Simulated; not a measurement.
# Ti2H3: a trial structure relaxed, part 3 of 3

Aim: relax a trial structure of Ti2H3 and see where it ends.

DFT PBE, scalar-relativistic, plane waves, PAW.

## Step 4: Spin check on a coarse mesh

The input, input.yaml:

```yaml
crystal:
  lattice:
    - [2.3081619771, -4.5107185384, 0.0]
    - [2.3081619771, 4.5107185384, 0.0]
    - [0.0, 0.0, 2.6980837817]
  atoms:
    - { symbol: Ti, position: [0.7018604887, 0.2981395113, 0.5], spin: 1.0 }
    - { symbol: Ti, position: [0.2981395113, 0.7018604887, 0.5], spin: 1.0 }
    - { symbol: H, position: [0.8517192861, 0.1482807139, 0.0] }
    - { symbol: H, position: [0.1482807139, 0.8517192861, 0.0] }
    - { symbol: H, position: [0.5, 0.5, 0.5] }
basis:
  ecutwfc: 420
kpoints:
  mp_grid: { grid: [4, 4, 6] }
hamiltonian:
  xc: pbe
scf:
  occupations: { method: gaussian, width: 0.1 }
  lower_state_search: "off"
output:
  forces: true
  stress: true
  eigenvalues: true
  populations: true
magnetization:
  spin_polarized: true
```

The run is started by

```sh
$ dft run input.yaml --threads 1 --pin off --max-ram 2560MiB --backend cpu --events-out ev --progress --plain --runs-dir out
```

The log of the run (excerpt; [...] marks lines left out):

```text
[...]
SCF converged after 19 iterations
Magnetization: 0.0000 μB (13.5000 up, 13.5000 down)
Absolute magnetization: 0.0000 μB (∫|ρ↑−ρ↓|, with the PAW one-centre terms)
Spin contamination: 0.0000 ħ² per cell (⟨S²⟩ above its minimum at these occupations)
[...]
--- Löwdin populations: 5 sites ---
  site symbol       q [e]    m [muB]
     0     Ti     11.5802     0.0000
     1     Ti     11.5802     0.0000
     2      H      1.1881     0.0000
     3      H      1.1881     0.0000
     4      H      1.3190    -0.0000
  spilling = 0.005342 (of n_electrons = 27.000000)
```

It took 4.4 s on 1 thread of Intel Xeon 6975P-C (Granite Rapids), shared host; peak memory 0.37 GiB.

Site by site:

```csv
atom,Löwdin electrons
Ti1,11.58
Ti2,11.58
H3,1.19
H4,1.19
H5,1.32
```

The same cell is solved with trial moments on Ti. The largest site moment that stays is 0.00 μB and the cell's total 0.00 μB. The workflow keeps spin only above 0.25 μB on a site, so the next run goes without spin.

## Step 5: Final relaxation

The end of the coarse run is made exact in the group found at a tolerance of 0.06 Å and reduced to its primitive cell.

The input, input.yaml:

```yaml
crystal:
  lattice:
    - [2.3081619771, -4.5107185384, 0.0]
    - [2.3081619771, 4.5107185384, 0.0]
    - [0.0, 0.0, 2.6980837817]
  atoms:
    - { symbol: Ti, position: [0.7018604887, 0.2981395113, 0.5] }
    - { symbol: Ti, position: [0.2981395113, 0.7018604887, 0.5] }
    - { symbol: H, position: [0.8517192861, 0.1482807139, 0.0] }
    - { symbol: H, position: [0.1482807139, 0.8517192861, 0.0] }
    - { symbol: H, position: [0.5, 0.5, 0.5] }
basis:
  ecutwfc: 420
kpoints:
  mp_grid: { grid: [10, 10, 14] }
hamiltonian:
  xc: pbe
scf:
  occupations: { method: gaussian, width: 0.1 }
output:
  forces: true
  stress: true
  eigenvalues: true
  write_density: true
  write_potential: true
  elf: true
  volumetric_format: npy
relax:
  adjacent_minimum: "off"
  f_tol: 0.01
  max_steps: 80
  cell: { stress_tol: 0.05 }
```

The run is started by

```sh
$ dft run input.yaml --threads 1 --pin off --max-ram 2560MiB --backend cpu --events-out ev --progress --plain --runs-dir out
```

The log of the run:

```text
Warning: RAYON_NUM_THREADS=1 ignored (pool sized by the plan → 1); use --threads N
[... 9 set-up lines as earlier in the session ...]
Crystal: 5 atoms, lattice volume = 56.182 Å³
Basis set: ecut = 420 eV, 1117 PW (Γ), exchange–correlation on 72×72×40 points (8 copies of the dense FFT grid, shifted against one another)
Bands: 19, of which v1, the nominal top of the filled ones, is band 14 counted from 1 (13 counted from 0)
[... 2 set-up lines as earlier in the session ...]
k-points: 248 of 1400
[... 8 set-up lines as earlier in the session ...]
SCF iter   1: F=—  HF=-5045.425880 eV  |F-HF|=—  |Δ(HF+E_count)|=         —  Δρ=7.17e-3  dr2=2.54e-2  ethr=1.77e-3  ⟨swp⟩=4.1  Hψ=19655  notcnv=0
preconditioner: auto → LDOS  [metal: Δε(μ)=0.002 eV  Ē_g=4.537 eV  σ=0.100 eV  W_gap=0.01  n_scr=8 (ndim 8)  ℏωp=16.4 eV  f_vac=0.013  D(μ)=2.27/eV (n_scr^D=12)  β→1.0]
SCF iter   2: F=—  HF=-5045.425062 eV  |F-HF|=—  |Δ(HF+E_count)|=   8.18e-4  Δρ=4.18e-3  dr2=7.31e-3  ethr=9.41e-5  ⟨swp⟩=2.7  Hψ=10373  notcnv=0  defer=170
SCF iter   3: F=—  HF=-5045.423089 eV  |F-HF|=—  |Δ(HF+E_count)|=   1.97e-3  Δρ=8.38e-4  dr2=3.75e-4  ethr=2.71e-5  ⟨swp⟩=2.0  Hψ=7845  notcnv=0  defer=170
SCF iter   4: F=—  HF=-5045.423173 eV  |F-HF|=—  |Δ(HF+E_count)|=   8.36e-5  Δρ=2.91e-4  dr2=3.30e-5  ethr=1.39e-6  ⟨swp⟩=2.0  Hψ=7311  notcnv=0  defer=170
SCF iter   5: F=—  HF=-5045.423171 eV  |F-HF|=—  |Δ(HF+E_count)|=   2.30e-6  Δρ=8.10e-5  dr2=2.57e-6  ethr=1.22e-7  ⟨swp⟩=2.2  Hψ=7033  notcnv=0  defer=162
SCF iter   6: F=—  HF=-5045.423174 eV  |F-HF|=—  |Δ(HF+E_count)|=   3.44e-6  Δρ=2.09e-5  dr2=1.31e-7  ethr=9.52e-9  ⟨swp⟩=2.0  Hψ=7038  notcnv=0  defer=160
SCF iter   7: F=-5045.423174 eV  HF=-5045.423174 eV  |F-HF|=1.79e-9  |Δ(HF+E_count)|=   8.91e-8  Δρ=3.86e-6  dr2=5.86e-9  ethr=3.70e-10  ⟨swp⟩=9.7  Hψ=29073  notcnv=0
SCF 1 converged in 7 iterations: F = -5045.423174 eV  dr2 = 5.86e-9
relax step   1: F+E_penalty+E_count = -5045.42317412 eV  Δ(F+E_penalty+E_count) = +0.000e0 eV  max|allowed force component| = 2.588e-2 eV/Å  Δτ_max = 0.0000 Å  P = +0.026 GPa  Ω = 56.182 Å³  (7 SCF iters, dr2 threshold 1.00e-7 eV, accepted)
Crystal: 5 atoms, lattice volume = 56.058 Å³
Basis set: ecut = 420 eV, 1125 PW (Γ), exchange–correlation on 72×72×40 points (8 copies of the dense FFT grid, shifted against one another)
[... 2 set-up lines as earlier in the session ...]
iter 1 solved again at ethr=5.26e-6 eV; its pass at ethr=3.10e-3 eV (dr2=1.42e-3 eV) is discarded
SCF iter   1: F=—  HF=-5045.426466 eV  |F-HF|=—  |Δ(HF+E_count)|=         —  Δρ=1.84e-3  dr2=1.52e-3  ethr=5.26e-6  ⟨swp⟩=1.8  Hψ=28573  notcnv=0
preconditioner: auto → LDOS  [metal: Δε(μ)=0.012 eV  Ē_g=4.504 eV  σ=0.100 eV  W_gap=0.07  n_scr=8 (ndim 8)  ℏωp=16.4 eV  f_vac=0.018  D(μ)=2.11/eV (n_scr^D=12)  β→1.0]
SCF iter   2: F=—  HF=-5045.426170 eV  |F-HF|=—  |Δ(HF+E_count)|=   2.95e-4  Δρ=9.01e-4  dr2=2.87e-4  ethr=5.26e-6  ⟨swp⟩=2.5  Hψ=7289  notcnv=0
SCF iter   3: F=—  HF=-5045.426090 eV  |F-HF|=—  |Δ(HF+E_count)|=   8.00e-5  Δρ=1.33e-4  dr2=7.04e-6  ethr=1.06e-6  ⟨swp⟩=2.6  Hψ=7450  notcnv=0
SCF iter   4: F=-5045.426092 eV  HF=-5045.426092 eV  |F-HF|=4.56e-7  |Δ(HF+E_count)|=   1.15e-6  Δρ=4.34e-5  dr2=4.45e-7  ethr=1.85e-9  ⟨swp⟩=10.3  Hψ=33586  notcnv=0
SCF 2 converged in 4 iterations: F = -5045.426092 eV  dr2 = 4.45e-7
  Residual-converged pass: ⟨swp⟩=1.0  Hψ=5707  notcnv=0  max |occ|·‖R‖ = 7.0e-9 eV (tolerance 1.0e-8 eV)  dr2=4.45e-7  dr2_onsite=5.15e-8  max |Δocc| = 5.0e-10
relax step   2: F+E_penalty+E_count = -5045.42609209 eV  Δ(F+E_penalty+E_count) = -2.918e-3 eV  max|allowed force component| = 3.139e-2 eV/Å  Δτ_max = 0.0150 Å  P = +0.058 GPa  Ω = 56.058 Å³  energy of the carried Pulay correction = +8.961e-5 eV  (4 SCF iters, dr2 threshold 5.00e-7 eV, accepted)
Crystal: 5 atoms, lattice volume = 56.197 Å³
iter 1 solved again at ethr=1.53e-6 eV; its pass at ethr=3.10e-3 eV (dr2=4.12e-4 eV) is discarded
SCF iter   1: F=—  HF=-5045.426738 eV  |F-HF|=—  |Δ(HF+E_count)|=         —  Δρ=1.08e-3  dr2=5.70e-4  ethr=1.53e-6  ⟨swp⟩=2.0  Hψ=28182  notcnv=0
preconditioner: auto → LDOS  [metal: Δε(μ)=0.005 eV  Ē_g=4.494 eV  σ=0.100 eV  W_gap=0.03  n_scr=8 (ndim 8)  ℏωp=16.4 eV  f_vac=0.022  D(μ)=2.13/eV (n_scr^D=12)  β→1.0]
SCF iter   2: F=—  HF=-5045.426598 eV  |F-HF|=—  |Δ(HF+E_count)|=   1.40e-4  Δρ=6.40e-4  dr2=1.26e-4  ethr=1.53e-6  ⟨swp⟩=2.0  Hψ=7884  notcnv=0
SCF iter   3: F=—  HF=-5045.426568 eV  |F-HF|=—  |Δ(HF+E_count)|=   3.06e-5  Δρ=1.06e-4  dr2=4.23e-6  ethr=4.65e-7  ⟨swp⟩=2.7  Hψ=8082  notcnv=0
SCF iter   4: F=-5045.426570 eV  HF=-5045.426570 eV  |F-HF|=3.87e-7  |Δ(HF+E_count)|=   2.20e-6  Δρ=3.37e-5  dr2=2.95e-7  ethr=1.85e-9  ⟨swp⟩=9.3  Hψ=32277  notcnv=0
SCF 3 converged in 4 iterations: F = -5045.426570 eV  dr2 = 2.95e-7
relax step   3: F+E_penalty+E_count = -5045.42657044 eV  Δ(F+E_penalty+E_count) = -4.783e-4 eV  max|allowed force component| = 1.685e-2 eV/Å  Δτ_max = 0.0088 Å  P = +0.108 GPa  Ω = 56.197 Å³  energy of the carried Pulay correction = -1.080e-5 eV  (4 SCF iters, dr2 threshold 5.00e-7 eV, accepted)
Crystal: 5 atoms, lattice volume = 56.240 Å³
iter 1 solved again at ethr=8.20e-8 eV; its pass at ethr=3.10e-3 eV (dr2=2.21e-5 eV) is discarded
SCF iter   1: F=—  HF=-5045.426621 eV  |F-HF|=—  |Δ(HF+E_count)|=         —  Δρ=1.81e-4  dr2=2.18e-5  ethr=8.20e-8  ⟨swp⟩=2.4  Hψ=26834  notcnv=0
preconditioner: auto → LDOS  [metal: Δε(μ)=0.006 eV  Ē_g=4.489 eV  σ=0.100 eV  W_gap=0.04  n_scr=8 (ndim 8)  ℏωp=16.4 eV  f_vac=0.021  D(μ)=2.12/eV (n_scr^D=12)  β→1.0]
SCF iter   2: F=—  HF=-5045.426593 eV  |F-HF|=—  |Δ(HF+E_count)|=   2.72e-5  Δρ=4.61e-5  dr2=1.06e-6  ethr=8.07e-8  ⟨swp⟩=2.0  Hψ=6026  notcnv=0
SCF iter   3: F=—  HF=-5045.426594 eV  |F-HF|=—  |Δ(HF+E_count)|=   4.08e-7  Δρ=2.14e-5  dr2=2.73e-7  ethr=3.92e-9  ⟨swp⟩=2.0  Hψ=7516  notcnv=0
SCF iter   4: F=-5045.426594 eV  HF=-5045.426594 eV  |F-HF|=3.25e-9  |Δ(HF+E_count)|=   4.31e-8  Δρ=5.10e-6  dr2=1.44e-8  ethr=1.82e-10  ⟨swp⟩=5.6  Hψ=26889  notcnv=0
SCF 4 converged in 4 iterations: F = -5045.426594 eV  dr2 = 1.44e-8
relax step   4: F+E_penalty+E_count = -5045.42659386 eV  Δ(F+E_penalty+E_count) = -2.343e-5 eV  max|allowed force component| = 2.335e-3 eV/Å  Δτ_max = 0.0025 Å  P = -0.002 GPa  Ω = 56.240 Å³  energy of the carried Pulay correction = -4.150e-5 eV  (4 SCF iters, dr2 threshold 4.90e-8 eV, accepted)
Basis set: ecut = 420 eV, 1125 PW (Γ), exchange–correlation on 72×72×36 points (8 copies of the dense FFT grid, shifted against one another)
Initial wavefunctions: pseudopotential atomic-orbital guess (no wavefunctions were taken with the density)
iter 1 solved again at ethr=7.15e-8 eV; its pass at ethr=3.10e-3 eV (dr2=1.93e-5 eV) is discarded
SCF iter   1: F=—  HF=-5045.426539 eV  |F-HF|=—  |Δ(HF+E_count)|=         —  Δρ=8.68e-5  dr2=1.34e-7  ethr=7.15e-8  ⟨swp⟩=2.9  Hψ=31387  notcnv=0
preconditioner: auto → LDOS  [metal: Δε(μ)=0.008 eV  Ē_g=4.489 eV  σ=0.100 eV  W_gap=0.04  n_scr=8 (ndim 8)  ℏωp=16.4 eV  f_vac=0.022  D(μ)=2.12/eV (n_scr^D=12)  β→1.0]
SCF iter   2: F=—  HF=-5045.426660 eV  |F-HF|=—  |Δ(HF+E_count)|=   1.21e-4  Δρ=3.20e-6  dr2=5.12e-9  ethr=4.96e-10  ⟨swp⟩=2.5  Hψ=7150  notcnv=0
SCF iter   3: F=—  HF=-5045.426660 eV  |F-HF|=—  |Δ(HF+E_count)|=   2.85e-9  Δρ=1.55e-6  dr2=6.52e-10  ethr=1.90e-11  ⟨swp⟩=2.7  Hψ=8178  notcnv=0
SCF iter   4: F=—  HF=-5045.426660 eV  |F-HF|=—  |Δ(HF+E_count)|=  2.93e-10  Δρ=5.49e-7  dr2=1.69e-10  ethr=2.42e-12  ⟨swp⟩=2.0  Hψ=7903  notcnv=0
SCF iter   5: F=-5045.426660 eV  HF=-5045.426660 eV  |F-HF|=3.64e-12  |Δ(HF+E_count)|=  6.91e-11  Δρ=2.09e-7  dr2=1.91e-11  ethr=1.00e-12  ⟨swp⟩=5.2  Hψ=17741  notcnv=0
SCF 5 converged in 5 iterations: F = -5045.426660 eV  dr2 = 1.91e-11
relax step   5: F+E_penalty+E_count = -5045.42666033 eV  Δ(F+E_penalty+E_count) = -6.647e-5 eV  max|allowed force component| = 2.254e-3 eV/Å  Δτ_max = 0.0000 Å  P = -0.001 GPa  Ω = 56.240 Å³  stress off target by 1.64e-2 GPa  SCF on the basis re-selected at this cell (its energy is not comparable with the rows above)  (5 SCF iters)
basis re-selected at this cell: Δ(F+E_penalty+E_count) = -6.647e-5 eV, ΔP = +0.001 GPa vs the last step (what re-selecting the basis moved, of the pressure what is left beyond the Pulay correction that the steps carried, after the strain that the cell walked since its last selection, with what the two solves' SCF thresholds leave and, on support functions, any second-order correction that the steps lacked; it is no measure of the basis error at this ecutwfc). The dense FFT grid was sized anew with the basis: this SCF ran on 36×36×18 points, the steps before it on 36×36×20, so part of this shift can come from that change (see relax.cell in the input reference). This SCF's stress stands 1.64e-2 GPa from its target on what of the cell is left free (relax.cell.stress_tol is 5.00e-2 GPa) and its largest allowed force component is 2.25e-3 eV/Å (relax.f_tol is 1.00e-2 eV/Å): within both
SCF converged after 5 iterations
Free energy (F): -5045.426660 eV
Harris-Foulkes:  -5045.426660 eV  (|F-HF|=3.64e-12)
Internal energy: -5045.416058 eV  (E = F + TS)
E sigma→0 (E₀):  -5045.421359 eV
Entropy (-TS):   -0.010602 eV (-2.120 meV/atom)
Fermi energy:    7.790838 eV
--- Per-component energies (eV) ---
  E_band       = -443.408639
  E_kinetic    = 589.260257
  E_local      = -2537.910278  (includes V_loc(G=0)·N_el)
  E_nonlocal   = 24.194526
  E_hartree    = 1053.508748
  E_xc         = -221.498561
  E_vxc        = -278.235543  (∫ρ·V_xc dr)
  E_paw        = -2099.229668  (= ΣΔE_a)
  E_vpaw       = -347.731851  (= ΣTr[D̂ρ^β])
  E_aug_tail   = -0.003434  (compensation charges beyond the density's cutoff)
  E_ewald      = -1853.737648
  E_smearing   = -0.010602  (= −TS)
  E_closure    = -0.000000  (closes the sum)
  Σ components = -5045.426660   (vs F -5045.426660, Δ=0.00e0)
--- Forces (eV/Å), atoms counted from 1 ---
  atom   1  Ti     0.00000000     0.00225405     0.00000000
  atom   2  Ti    -0.00000000    -0.00225405    -0.00000000
  atom   3  H      0.00000000    -0.00093600     0.00000000
  atom   4  H     -0.00000000     0.00093600    -0.00000000
  atom   5  H      0.00000000     0.00000000     0.00000000
  max |Σ_I F_I| component: 2.02e-28 eV/Å
--- Stress (GPa, compression-positive) ---
       -0.004087      -0.000000       0.000000
       -0.000000       0.016436      -0.000000
        0.000000      -0.000000      -0.015047
  P = ⅓ Tr σ = -0.0009 GPa (-0.009 kbar)
--- Band table (eV; the first three rows and the last of 248) ---
  k-point 0: bands = ["-48.9705", "-48.7416", "-25.6702", "-25.2614", "-25.2216", "-24.8724", "-24.7336", "-24.4962", "0.1772", "3.6891", "3.8529", "6.6277", "7.1332", "7.3155", "8.6759", "8.7487", "9.5192", "10.3568", "10.3642"]
  k-point 1: bands = ["-48.9651", "-48.7365", "-25.6646", "-25.2566", "-25.2166", "-24.9134", "-24.7707", "-24.4930", "0.2856", "3.7330", "3.8942", "6.7124", "7.2895", "7.3682", "8.4075", "8.7364", "9.4376", "10.0486", "10.3252"]
  k-point 2: bands = ["-48.9497", "-48.7222", "-25.6489", "-25.2433", "-25.2026", "-25.0273", "-24.8738", "-24.4840", "0.6003", "3.8453", "4.0018", "6.9387", "7.5208", "7.7495", "7.7585", "8.6830", "9.4073", "9.5852", "10.3078"]
  k-point 247: bands = ["-48.8572", "-48.6393", "-25.6666", "-25.5574", "-25.4577", "-25.1501", "-25.1322", "-24.4292", "3.5055", "3.6801", "4.6260", "5.4097", "7.2628", "9.1178", "9.1450", "9.4741", "9.4789", "9.7935", "9.9483"]
--- Relaxed structure (4 steps of the walk, 4 accepted, 1 SCFs on fresh bases) ---
  F+E_penalty+E_count = -5045.42666033 eV   max|allowed force component| = 2.254e-3 eV/Å   (the final SCF, on the basis selected at the relaxed cell)
  cell:  # Å, volume = 56.2398 Å³
    - [2.3313977154333, -4.510552244432388, -1.0676427345582601e-33]
    - [2.3313977154333, 4.510552244432388, -5.5729101038162336e-34]
    - [-9.497183098622287e-34, 1.5263329979928675e-34, 2.674037474480324]
  atoms:
    - { symbol: Ti, position: [0.7023308541540106, 0.29766914584598936, 0.5] }
    - { symbol: Ti, position: [0.29766914584598936, 0.7023308541540106, 0.5] }
    - { symbol: H, position: [0.8526742863143861, 0.1473257136856138, 0.0] }
    - { symbol: H, position: [0.1473257136856138, 0.8526742863143861, 4.276423536147513e-50] }
    - { symbol: H, position: [0.5, 0.5, 0.5] }
```

It took 40 s on 1 thread of Intel Xeon 6975P-C (Granite Rapids), shared host; peak memory 0.55 GiB.

Step by step:

```csv
step,E - E(step 1) (eV/cell),largest force component (eV/Å),pressure (GPa),volume (Å³)
1,0.0000,0.0259,0.03,56.18
2,-0.0029,0.0314,0.06,56.06
3,-0.0034,0.0168,0.11,56.20
4,-0.0034,0.0023,0.00,56.24
5,-0.0035,0.0023,0.00,56.24
```

Step 1 is the start. Step 5 repeats the geometry before it on a plane-wave basis chosen anew for that cell, so its energy need not be comparable with the rows above.

Lengths and angles in the start's conventional setting:

|  | before | after | change |
| --- | --- | --- | --- |
| a (Å) | 4.616 | 4.663 | +1.0 % |
| b (Å) | 9.021 | 9.021 | 0.0 % |
| c (Å) | 2.698 | 2.674 | -0.9 % |
| volume (Å³/atom) | 11.24 | 11.25 | +0.1 % |
| shortest distance (Å) | 1.821 | 1.825 | +0.2 % |
| space group (0.01 Å) | Cmmm | Cmmm | same |

Forces and stress were held to the start's 8 operations: a distortion of lower symmetry was not tested.

Axes a, b and c in the maps are those of this run's conventional cell (a, b, c = 4.663, 9.021, 2.674 Å).

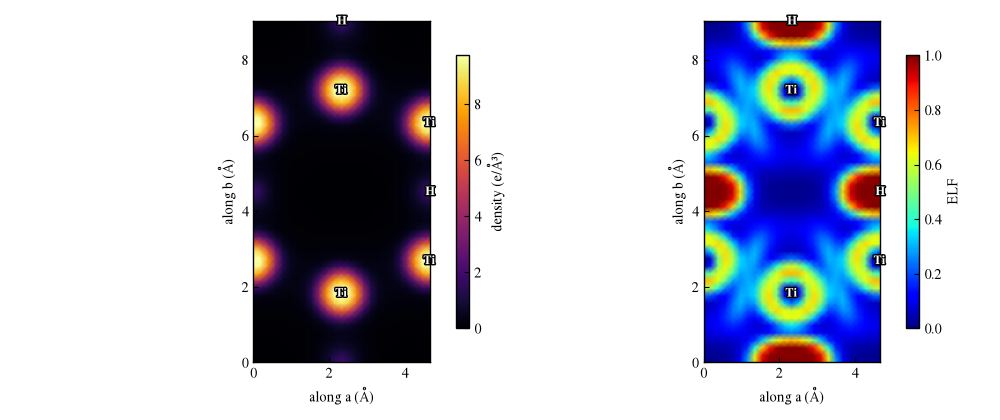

Density (left) and ELF (right) in a lattice plane of the grid's cell (edges 4.66 and 9.02 Å, at 0.500 of the third edge), which holds Ti and H. Only atoms in the plane are labelled. Both are smooth fields of the valence electrons: close to the nuclei they are not physical.

Outside the cores ELF peaks at 1.00 at H.

## Step 6: The same system, input altered

The input, input.yaml:

```yaml
crystal:
  lattice:
    - [2.3313977154, -4.5105522444, 0.0]
    - [2.3313977154, 4.5105522444, 0.0]
    - [0.0, 0.0, 2.6740374745]
  atoms:
    - { symbol: Ti, position: [0.7023308542, 0.2976691458, 0.5] }
    - { symbol: Ti, position: [0.2976691458, 0.7023308542, 0.5] }
    - { symbol: H, position: [0.8526742863, 0.1473257137, 0.0] }
    - { symbol: H, position: [0.1473257137, 0.8526742863, 0.0] }
    - { symbol: H, position: [0.5, 0.5, 0.5] }
basis:
  ecutwfc: "40 Ry/bohr"
kpoints:
  mp_grid: { grid: [10, 10, 14] }
hamiltonian:
  xc: pbe
scf:
  occupations: { method: gaussian, width: 0.1 }
  max_iter: 80
output:
  forces: true
  eigenvalues: true
  stress: true
```

The run is started by

```sh
$ dft run input.yaml --threads 1 --pin off --max-ram 2560MiB --backend cpu --events-out ev --progress --plain --runs-dir out
```

The log of the run:

```text
Error: YAML parse error: error: line 13 column 12: unknown unit factor `Ry/bohr`
  --> <input>:13:12
   |
11 |     - { symbol: H, position: [0.5, 0.5, 0.5] }
12 | basis:
13 |   ecutwfc: "40 Ry/bohr"
   |            ^ unknown unit factor `Ry/bohr`
14 | kpoints:
15 |   mp_grid: { grid: [10, 10, 14] }
   |
```

Wall time 0.02 s (1 thread of Intel Xeon 6975P-C (Granite Rapids), shared host); peak memory 0.025 GiB.

## Step 7: Diagnosis

The program refused the input before any cycle. It says: «line 13 column 12: unknown unit factor `Ry/bohr`»

Look at the input: basis.ecutwfc is 40 Ry/bohr. The trouble is the unit typed with the number.

Fix: set basis.ecutwfc to 420.

## Step 8: Outcome

What follows sums up all 3 parts. Changes of volume or cell count from the first structure of part 1.

| quantity | value |
| --- | --- |
| symmetry at the end (tolerance 0.05 Å) | space group Cmmm (No. 65) |
| conventional cell | a = 4.663 Å, b = 9.021 Å, c = 2.674 Å, α = 90.00°, β = 90.00°, γ = 90.00° |
| volume | 11.25 Å³/atom |
| energy over the elements (uncorrected; H, N, O, F and Cl as molecules) | +0.31 eV/atom |
| gap on the mesh | none (metal) |

In words: The space group Cmmm (No. 65) is kept, and the volume per atom grows by 4.3 % from the first guess. With a positive formation energy it can't be a ground state. No finished test with a distortion of lower symmetry is shown, so the end may be a saddle point. Other magnetic orders were not searched.
